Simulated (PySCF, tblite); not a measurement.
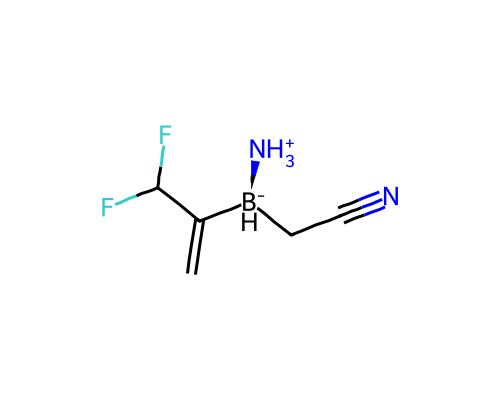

Question: Write the SMILES.

Answer: C=C([B@@H-]([NH3+])CC#N)C(F)F

Question: What is the molecular formula?

Answer: C5H9BF2N2.

Question: An optimisation with GFN2-xTB gave a structure of which point group?

Answer: C1.

The parts below concern this one geometry. Atoms keep their numbers from picture to picture. The geometry was computed by an optimisation with GFN2-xTB. A GFN2-xTB frequency run at this geometry shows a minimum.

### Shape

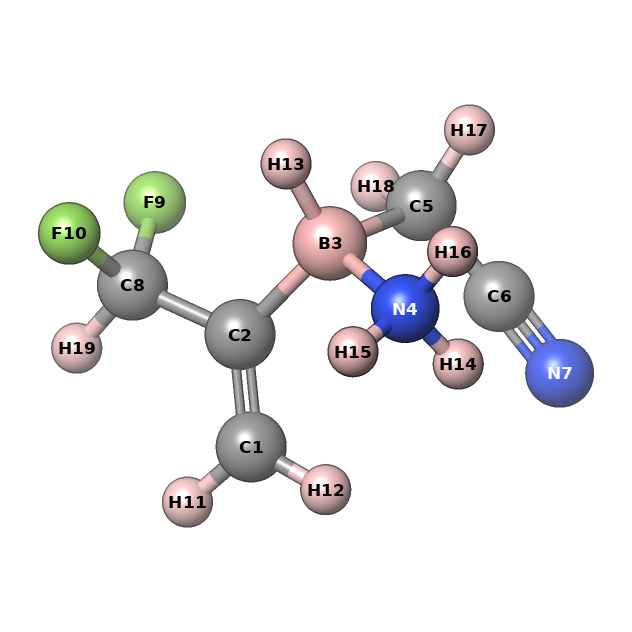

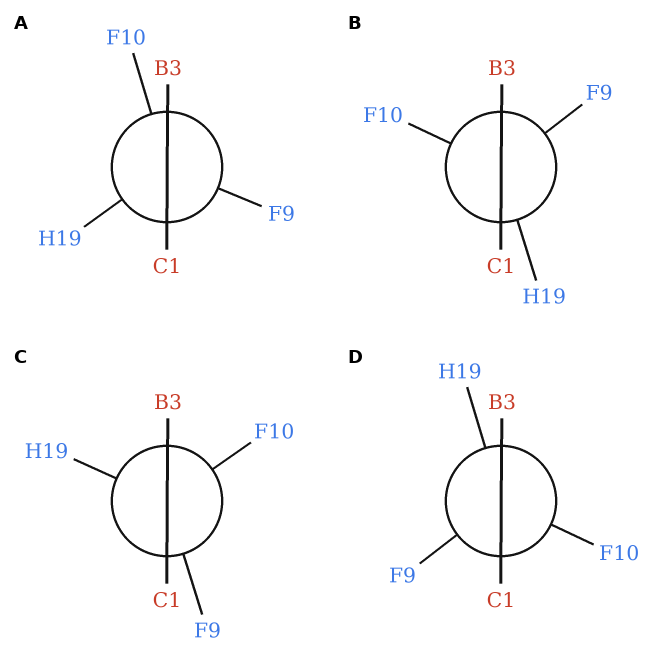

Atoms fade into the background with distance from the viewer. Bonds that would overlap in a projection are set slightly apart. A GFN2-xTB frequency run at this geometry shows a minimum.

Question: Which Newman projection shows the view along C2–C8, with C2 in front?

Answer: B. The torsion angle C1–C2–C8–F9 is −128°, anticlinal.

### NMR shielding

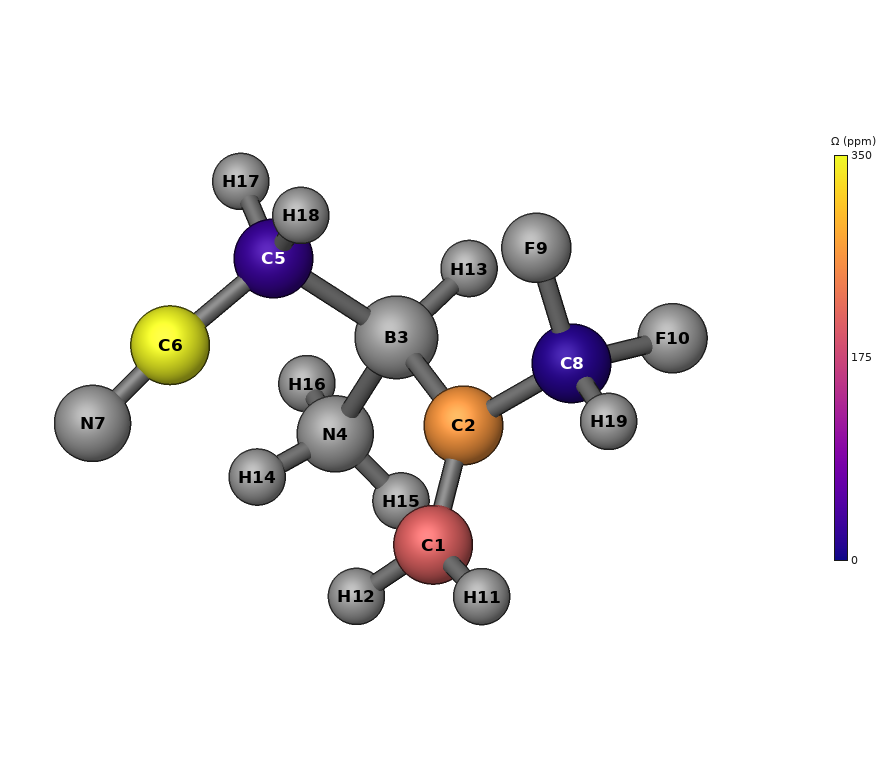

The C atoms are coloured by the span of their shielding tensor. A GFN2-xTB frequency run at this geometry shows a minimum. Method: GIAO PBE0/pcSseg-1 NMR shielding, non-relativistic, gas phase (PySCF 2.14.0). Principal shieldings σ11 ≤ σ22 ≤ σ33, span Ω = σ33 − σ11, skew κ = 3(σiso − σ22)/Ω.

Question: Which C atom has the most anisotropic shielding?

Answer: C6, with a span of 348 ppm.

Give the shielding tensors of the C atoms.

```json
{"atom": "C1", "σ11": "−46.0", "σ22": "74.5", "σ33": "162.6", "σiso": "63.7", "Ω": "208.6", "κ": "−0.16"}
{"atom": "C2", "σ11": "−103.0", "σ22": "1.1", "σ33": "161.3", "σiso": "19.8", "Ω": "264.3", "κ": "0.21"}
{"atom": "C5", "σ11": "163.7", "σ22": "180.8", "σ33": "193.1", "σiso": "179.2", "Ω": "29.4", "κ": "−0.16"}
{"atom": "C6", "σ11": "−61.7", "σ22": "−55.8", "σ33": "286.4", "σiso": "56.3", "Ω": "348.1", "κ": "0.97"}
{"atom": "C8", "σ11": "51.0", "σ22": "57.4", "σ33": "66.8", "σiso": "58.4", "Ω": "15.7", "κ": "0.19"}
```

Shieldings and span in ppm.

### Charges

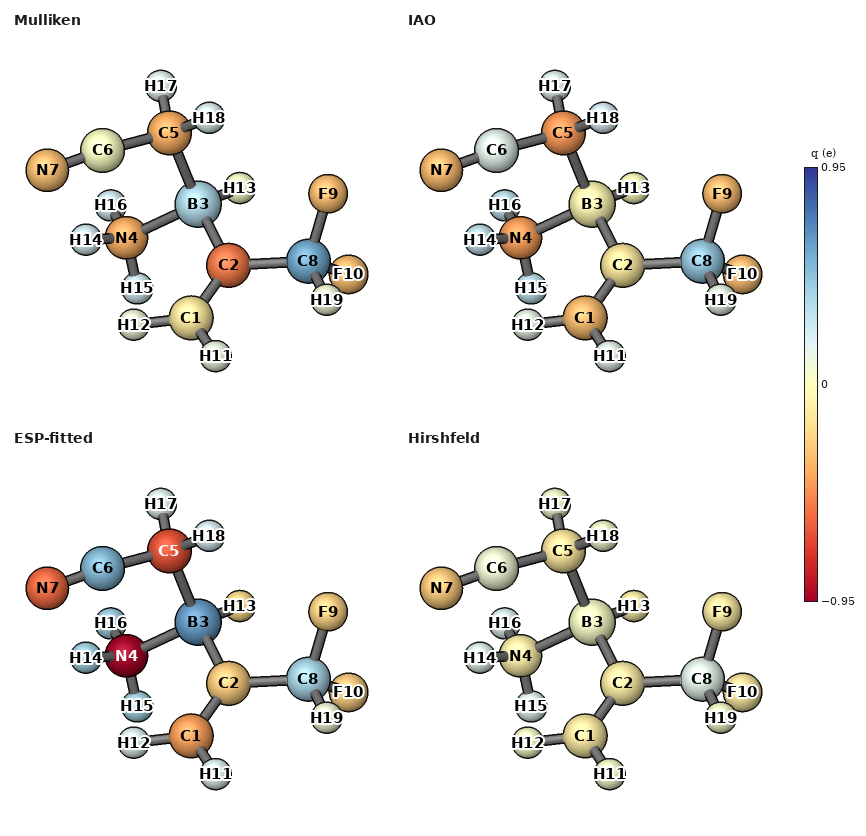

Atomic charges of one calculation by 4 schemes, on one colour scale. A GFN2-xTB frequency run at this geometry shows a minimum. Method: PBE0/pcSseg-1 (PySCF 2.14.0).

Question: Which scheme gives the most polar picture (largest mean size of the charges)?

Answer: The ESP-fitted charges are the largest in size here, and the Hirshfeld charges the smallest.

Question: On which atom do the schemes disagree most?

Answer: On N4 (from −0.93 to −0.08 e).

List the charges (e), one line for each set of equivalent atoms.

```json
{"atom": "C1", "Mulliken": "−0.12", "IAO": "−0.32", "ESP-fitted": "−0.42", "Hirshfeld": "−0.11"}
{"atom": "C2", "Mulliken": "−0.52", "IAO": "−0.12", "ESP-fitted": "−0.26", "Hirshfeld": "−0.09"}
{"atom": "B3", "Mulliken": "0.35", "IAO": "−0.05", "ESP-fitted": "0.62", "Hirshfeld": "0.02"}
{"atom": "N4", "Mulliken": "−0.37", "IAO": "−0.42", "ESP-fitted": "−0.93", "Hirshfeld": "−0.08"}
{"atom": "C5", "Mulliken": "−0.37", "IAO": "−0.43", "ESP-fitted": "−0.65", "Hirshfeld": "−0.13"}
{"atom": "C6", "Mulliken": "0.02", "IAO": "0.15", "ESP-fitted": "0.51", "Hirshfeld": "0.08"}
{"atom": "N7", "Mulliken": "−0.30", "IAO": "−0.32", "ESP-fitted": "−0.57", "Hirshfeld": "−0.26"}
{"atom": "C8", "Mulliken": "0.57", "IAO": "0.45", "ESP-fitted": "0.39", "Hirshfeld": "0.14"}
{"atom": "F9", "Mulliken": "−0.31", "IAO": "−0.31", "ESP-fitted": "−0.23", "Hirshfeld": "−0.10"}
{"atom": "F10", "Mulliken": "−0.31", "IAO": "−0.31", "ESP-fitted": "−0.25", "Hirshfeld": "−0.12"}
{"atom": "H11", "Mulliken": "0.11", "IAO": "0.14", "ESP-fitted": "0.17", "Hirshfeld": "0.04"}
{"atom": "H12", "Mulliken": "0.09", "IAO": "0.13", "ESP-fitted": "0.17", "Hirshfeld": "0.04"}
{"atom": "H13", "Mulliken": "0.04", "IAO": "0.00", "ESP-fitted": "−0.20", "Hirshfeld": "−0.09"}
{"atom": "H14", "Mulliken": "0.23", "IAO": "0.30", "ESP-fitted": "0.39", "Hirshfeld": "0.14"}
{"atom": "H15", "Mulliken": "0.23", "IAO": "0.30", "ESP-fitted": "0.40", "Hirshfeld": "0.17"}
{"atom": "H16", "Mulliken": "0.23", "IAO": "0.30", "ESP-fitted": "0.41", "Hirshfeld": "0.17"}
{"atom": "H17", "Mulliken": "0.16", "IAO": "0.17", "ESP-fitted": "0.16", "Hirshfeld": "0.05"}
{"atom": "H18", "Mulliken": "0.18", "IAO": "0.20", "ESP-fitted": "0.20", "Hirshfeld": "0.06"}
{"atom": "H19", "Mulliken": "0.09", "IAO": "0.13", "ESP-fitted": "0.09", "Hirshfeld": "0.04"}
```

### Electronic properties

A GFN2-xTB frequency run at this geometry shows a minimum. Level of theory: PBE0/pcSseg-1, gas phase (PySCF 2.14.0).

Computed properties:

- dipole moment: 4.44 D
- HOMO energy (Kohn–Sham orbital): −7.75 eV
- LUMO energy (Kohn–Sham orbital): −0.20 eV
- HOMO–LUMO gap: 7.55 eV

Mulliken values depend strongly on the basis set and can even reverse the polarity of a bond. The geometry is semi-empirical. Around B such bond lengths and angles can be off by a tenth of an ångström or more and by several degrees, and values that hang on the shape move with them.

Wall-clock, with 19 atoms in the input: PBE0/pcSseg-1 NMR shielding in PySCF, 40 s, on one thread of Arm Neoverse V2. Time covers all that its run computed. The hosts were shared with other jobs.
